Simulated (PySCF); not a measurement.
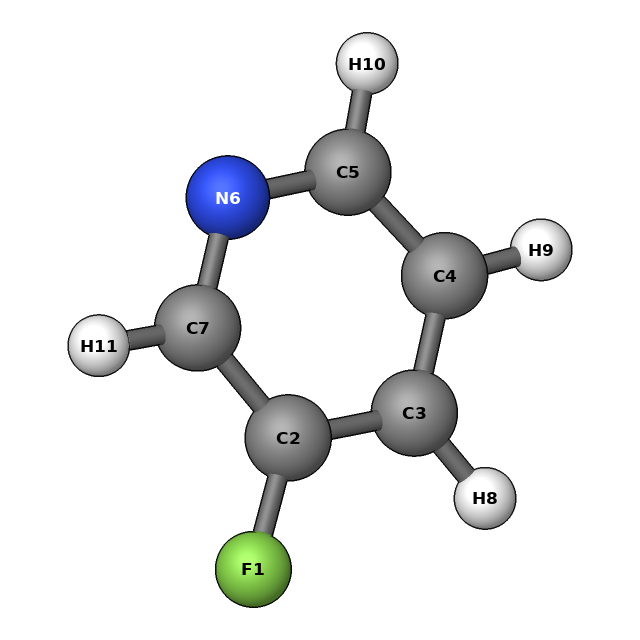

The computed structure is the end point of a GFN2-xTB optimisation. No frequency run is at hand to confirm it as a minimum. Properties computed with GIAO PBE0/pcSseg-1 NMR shielding, non-relativistic, gas phase (PySCF 2.14.0). Principal shieldings σ11 ≤ σ22 ≤ σ33, span Ω = σ33 − σ11, skew κ = 3(σiso − σ22)/Ω.

Give the shielding tensors of the C atoms.

```
atom    σ11   σ22    σ33  σiso      Ω      κ
  C2  −71.0  32.7   91.2  17.6  162.1  −0.28
  C3  −32.5  35.3  171.9  58.3  204.4   0.34
  C4  −52.2  51.4  173.6  57.6  225.8   0.08
  C5  −72.4  29.6  150.2  35.8  222.5   0.08
  C7  −48.0  34.9  140.4  42.4  188.5   0.12
```

Shieldings and span in ppm.

The PBE0/pcSseg-1 NMR shielding run behind this (11 atoms in its input) needed 16 s on one thread (processor not recorded).
